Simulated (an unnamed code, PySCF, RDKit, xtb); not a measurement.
**C4H7Cl: from the formula to a structure**

Given the formula C4H7Cl and nothing else, which arrangement of the atoms is the most stable in the gas at 298.15 K, and what are its properties?

Plan: many cheap relaxations first (GFN2-xTB), then density-functional screening, relaxation at PBE0-D3(BJ)/def2-SVP, vibrations and a final energy. The numbers are computed, not measured.

4 further runs of the same task are left out: 4 set aside as unsound or not needed.

### 1 Candidates

A program enumerates the bonding patterns with one Lewis structure each (two rings at most, one unusual centre or charged pair), with their diastereomers. O–O, O–halogen and N–halogen bonds and N–N–N chains are not drawn. That gives 36 candidates.

c013 C=CCCCl; c025 [CH]CCCCl; c049 [CH]C[C@H](C)Cl (triplet); c056 [CH]C(C)CCl; c125 C[C][C@H](C)Cl (triplet); c161 C[C]CCCl (triplet); c175 C[C][C@H](C)Cl; c181 ClCC1CC1; c208 CC1(Cl)CC1; c244 CC/C=C\Cl; c272 CC[C]CCl; c292 CC(C)=CCl; c295 ClC1CCC1; c299 CC(C)[C]Cl; c367 [CH]CCCCl (triplet); c380 C/C=C\CCl; c387 C[C@@H]1C[C@@H]1Cl; c390 C/C=C(\C)Cl; c463 C/C=C/CCl; c485 C/C=C(/C)Cl; c490 CC[C]CCl (triplet); c499 C=C[C@H](C)Cl; c526 [CH]C(C)(C)Cl; c579 [CH]C(C)CCl (triplet); c589 C[C]CCCl; c649 C[C@H]1C[C@@H]1Cl; c668 [CH]C[C@H](C)Cl; c677 [CH][C@H](Cl)CC (triplet); c694 CC(C)[C]Cl (triplet); c753 CCC[C]Cl; c768 CC/C=C/Cl; c788 CCC[C]Cl (triplet); c842 [CH][C@H](Cl)CC; c846 [CH]C(C)(C)Cl (triplet); c910 C=C(C)CCl; c971 C=C(Cl)CC.

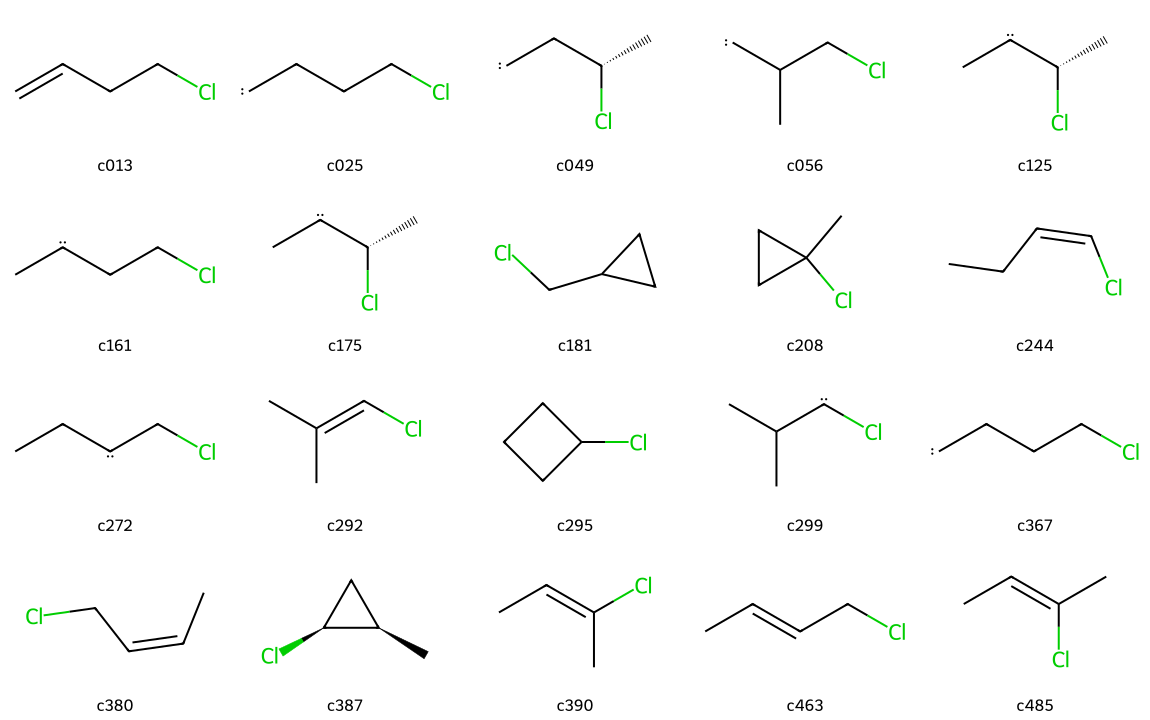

Structural formulas of the candidates (the first 20).

Candidates are built by distance geometry, with a force field where one applies, in up to four conformers (letters a to d).

### 2 First filter: tight binding

All 63 starts are relaxed the same way. One of them, c694a (enumerated, embedded by distance geometry and MMFF94), in full:

File start.xyz:

```xyz
12
c694a
C     -1.449553     1.319837     0.971799
C     -0.491196     0.209179     1.356946
C     -0.835212    -1.113888     0.715865
C      0.923186     0.613282     1.049282
Cl     2.597601     1.041031     0.563798
H     -2.479823     1.065056     1.233218
H     -1.181558     2.265693     1.471792
H     -1.413974     1.461688    -0.158298
H     -0.546306     0.105185     2.505542
H     -0.765793    -1.033146    -0.352589
H     -0.174223    -1.861028     1.027214
H     -1.840369    -1.425305     1.007645
```

Run with:

```sh
xtb start.xyz --gfn 2 --opt --uhf 2
```

Log (excerpt; [...] marks lines left out):

```text
* xtb version 6.7.1
[...]
          :  # basis functions                  33          :
[...]
          :  # electrons                        30          :
[...]
          :  Hamiltonian                  GFN2-xTB          :
[...]
          :  net charge                          0          :
          :  unpaired electrons                  2          :
[...]
   *** convergence criteria satisfied after 12 iterations ***
[...]
   *** GEOMETRY OPTIMIZATION CONVERGED AFTER 15 ITERATIONS ***
[...]
   *** convergence criteria satisfied after 3 iterations ***
[...]
         ::                     SUMMARY                     ::
         :::::::::::::::::::::::::::::::::::::::::::::::::::::
         :: total energy             -16.523766906020 Eh    ::
         :: gradient norm              0.000429254122 Eh/a0 ::
         :: HOMO-LUMO gap              5.087662555338 eV    ::
         ::.................................................::
         :: SCC energy               -16.699334790600 Eh    ::
         :: -> isotropic ES            0.002790030254 Eh    ::
         :: -> anisotropic ES          0.002024598496 Eh    ::
         :: -> anisotropic XC          0.006519189291 Eh    ::
         :: -> dispersion             -0.007141110844 Eh    ::
         :: repulsion energy           0.175567884580 Eh    ::
         :: add. restraining           0.000000000000 Eh    ::
         :: total charge               0.000000000000 e     ::
         :::::::::::::::::::::::::::::::::::::::::::::::::::::
[...]
        16        1.0000           -0.2906262              -7.9083 (HOMO)
        17                         -0.1036580              -2.8207 (LUMO)
[...]
          | TOTAL ENERGY              -16.523766906020 Eh   |
          | GRADIENT NORM               0.000429254122 Eh/α |
          | HOMO-LUMO GAP               5.087662555338 eV   |
           -------------------------------------------------
[...]
```

Hardware: 2 threads of Intel Xeon at 2.50GHz (Skylake/Cascade Lake), shared host.

### 3 What the search left

63 of the 63 relaxations converged; 5 ended on a minimum already found. 58 distinct structures remain, the lowest 22 here:

```csv
label,start,SMILES after,spin,energy (kcal/mol),note
c295a,drawn,ClC1CCC1,singlet,0.0,
c485a,drawn,C/C=C(/C)Cl,singlet,3.6,
c292a,drawn,CC(C)=CCl,singlet,4.4,
c390a,drawn,C/C=C(\C)Cl,singlet,4.5,
c208a,drawn,CC1(Cl)CC1,singlet,4.7,
c649a,drawn,C[C@H]1C[C@@H]1Cl,singlet,6.4,
c387a,drawn,C[C@@H]1C[C@@H]1Cl,singlet,7.0,
c842a,drawn,C=C(Cl)CC,singlet,7.1,bonds changed
c971b,drawn,C=C(Cl)CC,singlet,7.5,
c025a,drawn,ClCC1CC1,singlet,8.5,bonds changed
c768a,drawn,CC/C=C/Cl,singlet,8.8,
c244a,drawn,CC/C=C\Cl,singlet,9.2,
c768b,drawn,CC/C=C/Cl,singlet,9.4,
c056b,drawn,ClCC1CC1,singlet,9.6,bonds changed
c910a,drawn,C=C(C)CCl,singlet,10.3,
c463a,drawn,C/C=C/CCl,singlet,10.7,
c910b,drawn,C=C(C)CCl,singlet,11.4,
c463b,drawn,C/C=C/CCl,singlet,11.5,
c499a,drawn,C=C[C@H](C)Cl,singlet,11.8,
c244b,drawn,CC/C=C\Cl,singlet,11.9,
c380a,drawn,C/C=C\CCl,singlet,12.1,
c499b,drawn,C=C[C@H](C)Cl,singlet,12.8,
```

GFN2-xTB has no spin polarisation, so it can't rank spin states and is rough for open shells.

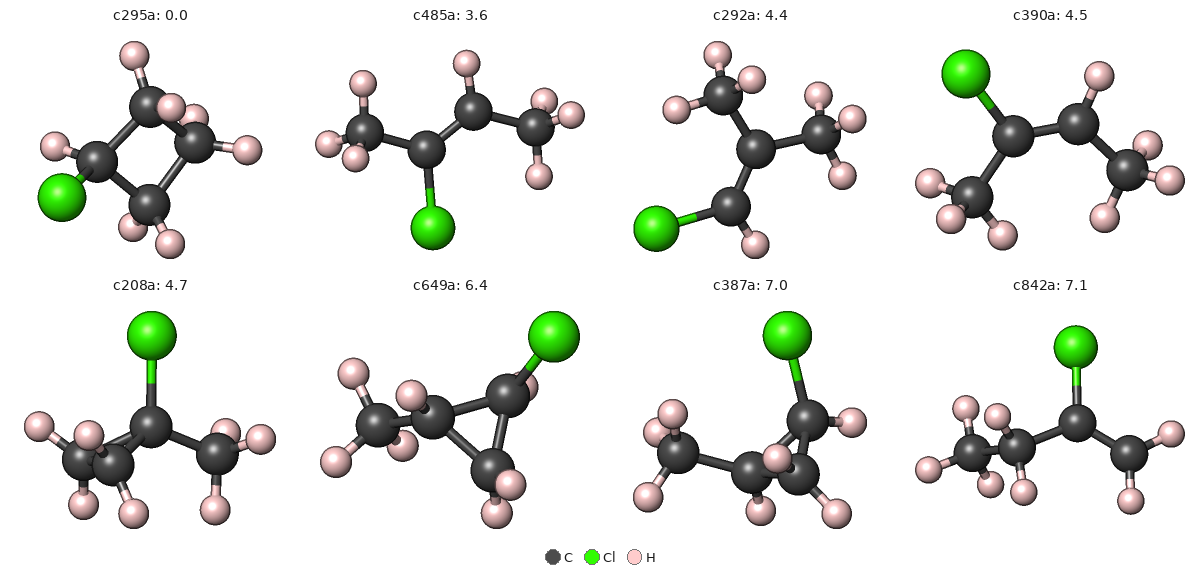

The 8 lowest minima that did not fall apart, with their GFN2-xTB energies in kcal/mol.

### 4 Single points on the low minima

A choice of the minima (the low ones first, few conformers of a pattern, up to a cap) and the lowest that fell apart get a single point at r2SCAN-D4/def2-SVP on the tight-binding geometry, and one at HF/STO-3G for comparison. The lowest singlets are also tried as triplets at the same geometry (label ending in t). Within 30 kcal/mol but not screened, among others: c910b, c463b, c499a, c244b, c380a, c499b, c499c, c013a, c013c, c013b. The first, c295a:

File input.yaml:

```yaml
crystal:
  periodic: [false, false, false]
  atoms:
    - {symbol: C, position_ang: [-0.227097, 0.130711, 0.532924]}
    - {symbol: C, position_ang: [-0.226306, 0.684601, -0.895372]}
    - {symbol: C, position_ang: [0.048850, -0.737280, -1.412322]}
    - {symbol: C, position_ang: [0.388146, -1.175442, 0.022256]}
    - {symbol: Cl, position_ang: [0.734486, 1.032137, 1.725208]}
    - {symbol: H, position_ang: [-1.221760, 0.012666, 0.962344]}
    - {symbol: H, position_ang: [-1.149325, 1.157976, -1.222309]}
    - {symbol: H, position_ang: [0.605184, 1.362531, -1.072337]}
    - {symbol: H, position_ang: [-0.844112, -1.222549, -1.799784]}
    - {symbol: H, position_ang: [0.850366, -0.832032, -2.140529]}
    - {symbol: H, position_ang: [-0.076992, -2.090453, 0.381534]}
    - {symbol: H, position_ang: [1.459262, -1.222761, 0.204061]}
basis:
  gaussian:
    orbitals: def2-SVP
hamiltonian:
  xc: {name: r2SCAN}
  dispersion: d4
scf:
  lower_state_search: off
```

Run with:

```sh
dft run input.yaml --threads 2 --pin off --max-ram 4350MiB --events-out events.jsonl --progress --plain --runs-dir runs
```

Log (excerpt; [...] marks lines left out):

```text
Warning: RAYON_NUM_THREADS=2 ignored (pool sized by the plan → 2); use --threads N
Functional definition: r2SCAN
  name "r2SCAN"
[...]
1233 factors; their error is unknown
[...]
mean field -16773.72502001 eV, -616.4230248462 hartree, gradient 2.4e-6 eV, S^2 0.000000; 0 other end points of the search recorded, 0 dependent functions left out
reference -16773.72502898 eV, -616.4230251758 hartree; 24, 24 occupied and 85, 85 virtual orbitals, 1233 factors
Total energy: -16773.78795303 eV, -616.4253375922 hartree
Checks for a lower state left out: stability, starts, cluster_reference, orbital_swaps, neighbouring_geometries, increment
```

It took 3.3 s on 2 threads of Intel Xeon at 2.50GHz (Skylake/Cascade Lake), shared host.

Relative energies in kcal/mol, each column from its lowest structure that stays in one piece:

```csv
label,SMILES,spin,GFN2-xTB,HF/STO-3G,r2SCAN-D4/def2-SVP
c485a,C/C=C(/C)Cl,singlet,3.6,17.2,0.0
c292a,CC(C)=CCl,singlet,4.4,18.1,1.5
c390a,C/C=C(\C)Cl,singlet,4.5,18.5,1.8
c971b,C=C(Cl)CC,singlet,7.5,21.5,3.8
c842a,C=C(Cl)CC,singlet,7.1,21.0,3.9
c910a,C=C(C)CCl,singlet,10.3,21.3,5.4
c244a,CC/C=C\Cl,singlet,9.2,21.7,5.6
c463a,C/C=C/CCl,singlet,10.7,20.6,6.0
c768b,CC/C=C/Cl,singlet,9.4,22.5,6.5
c768a,CC/C=C/Cl,singlet,8.8,21.6,6.6
c208a,CC1(Cl)CC1,singlet,4.7,17.0,8.0
c295a,ClC1CCC1,singlet,0.0,0.0,8.0
c387a,C[C@@H]1C[C@@H]1Cl,singlet,7.0,18.1,9.7
c025a,ClCC1CC1,singlet,8.5,18.2,9.8
c649a,C[C@H]1C[C@@H]1Cl,singlet,6.4,17.6,9.9
c056b,ClCC1CC1,singlet,9.6,19.2,9.9
c485at,C/C=C(/C)Cl,triplet,–,–,94.4
c292at,CC(C)=CCl,triplet,–,–,94.7
```

### 5 Third filter: density-functional geometries

6 candidates are relaxed at PBE0-D3(BJ)/def2-SVP (chosen among the lowest in one piece). The first, c485a:

File input.yaml:

```yaml
crystal:
  periodic: [false, false, false]
  atoms:
    - {symbol: C, position_ang: [-0.617938, 1.603299, -0.446333]}
    - {symbol: C, position_ang: [-0.159027, 0.264790, 0.021938]}
    - {symbol: C, position_ang: [0.232469, -0.749213, -0.734373]}
    - {symbol: C, position_ang: [0.689680, -2.081761, -0.242464]}
    - {symbol: Cl, position_ang: [0.257667, -0.618942, -2.471565]}
    - {symbol: H, position_ang: [-0.581034, 1.675207, -1.529041]}
    - {symbol: H, position_ang: [0.010770, 2.383585, -0.018144]}
    - {symbol: H, position_ang: [-1.640443, 1.783754, -0.115647]}
    - {symbol: H, position_ang: [-0.150081, 0.120352, 1.093984]}
    - {symbol: H, position_ang: [0.651180, -2.117251, 0.842821]}
    - {symbol: H, position_ang: [0.056944, -2.870441, -0.647285]}
    - {symbol: H, position_ang: [1.711087, -2.273603, -0.568924]}
basis:
  gaussian:
    orbitals: def2-SVP
hamiltonian:
  xc: {name: PBE0}
  dispersion: d3bj
scf:
  lower_state_search: "off"
relax:
  f_tol: 0.003
```

Run with:

```sh
dft run input.yaml --threads 2 --pin off --max-ram 4350MiB --events-out events.jsonl --progress --plain --runs-dir runs
```

Log (excerpt; [...] marks lines left out):

```text
Warning: RAYON_NUM_THREADS=2 ignored (pool sized by the plan → 2); use --threads N
[...]
Functional definition: PBE0
  name "PBE0"
[...]
1225 factors; integrals over basis functions are off by at most 4.1e-4 eV
[...]
mean field -16768.30279570 eV, -616.2237617782 hartree, gradient 3.7e-6 eV, S^2 0.000000; 0 other end points of the search recorded, 0 dependent functions left out
[...]
Atom 8 at    -0.147718     0.090983     1.096537 Å, force    -0.000203     0.000001     0.000070 eV/Å
Atom 9 at     0.654083    -2.118689     0.855527 Å, force    -0.000094     0.000081     0.000244 eV/Å
Atom 10 at     0.055688    -2.890362    -0.643449 Å, force    -0.000246    -0.000051     0.000013 eV/Å
Atom 11 at     1.722893    -2.293631    -0.568367 Å, force     0.000177    -0.000094     0.000057 eV/Å
Dipole moment:    -0.008642    -0.015844     0.314157 e Å
Checks for a lower state left out: stability, starts, cluster_reference, orbital_swaps, neighbouring_geometries, increment
```

Wall time 37 s (2 threads of Intel Xeon at 2.50GHz (Skylake/Cascade Lake), shared host).

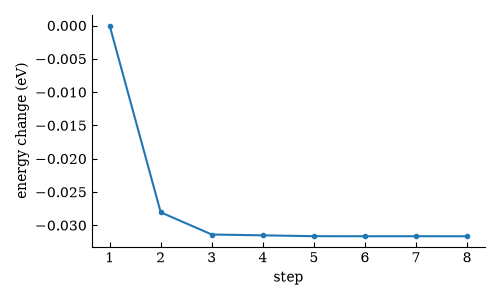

Energy along the run, all evaluated steps.

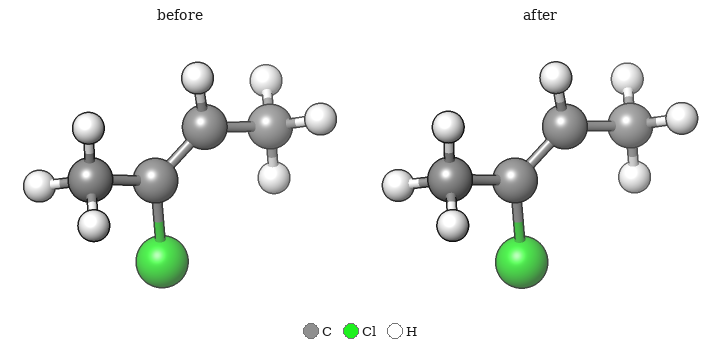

Before and after, at one scale.

After the run. Bond lengths: C1–C2 1.488 Å, C2–C3 1.337 Å, C3–C4 1.491 Å, C3–Cl5 1.750 Å, C1–H6 1.098 Å, C1–H7 1.103 Å, C1–H8 1.103 Å, C2–H9 1.096 Å, C4–H10 1.099 Å, C4–H11 1.102 Å, C4–H12 1.102 Å. Some angles: C1–C2–C3 127.6°, C2–C3–C4 126.0°, C2–C3–Cl5 120.8°, C4–C3–Cl5 113.1°, C1–C2–H9 117.2°, C3–C2–H9 115.2°, C2–C1–H6 111.4°, C2–C1–H7 110.9°, C2–C1–H8 110.9°, C3–C4–H10 110.5°.

[end of part 1 of 3]
